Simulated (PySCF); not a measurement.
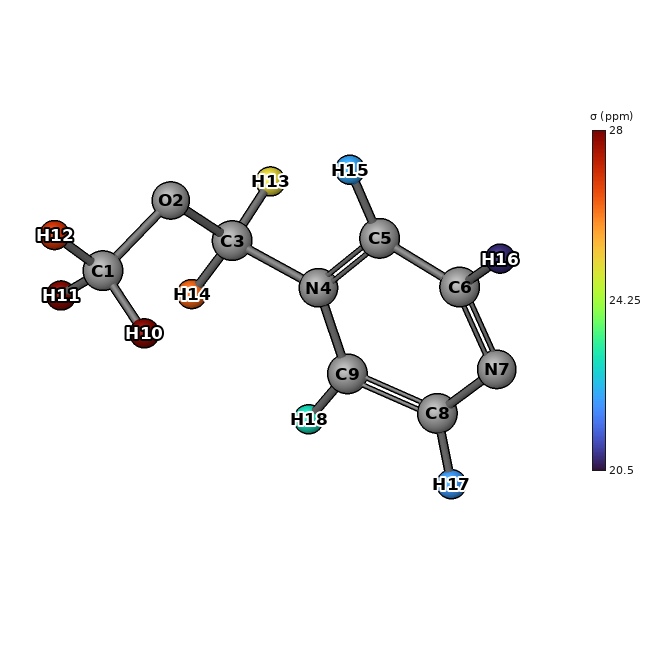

Atoms are coloured by their isotropic NMR shieldings (H only, the others grey). Charge +1, singlet. Geometry: a frame of a GFN2-xTB molecular-dynamics simulation, not a minimum. Method: GIAO PBE0/pcSseg-1 NMR shielding, non-relativistic, gas phase (PySCF 2.14.0).

Give the isotropic NMR shieldings of the H atoms atom by atom.

```
atom  σ (ppm)
 H10    27.84
 H11    27.85
 H12    26.98
 H13    25.09
 H14    26.36
 H15    22.16
 H16    20.77
 H17    22.00
 H18    22.92
```

Timing: the PBE0/pcSseg-1 NMR shielding run behind this (18 atoms in its input) took 25 s (wall time) on one thread (processor not recorded).
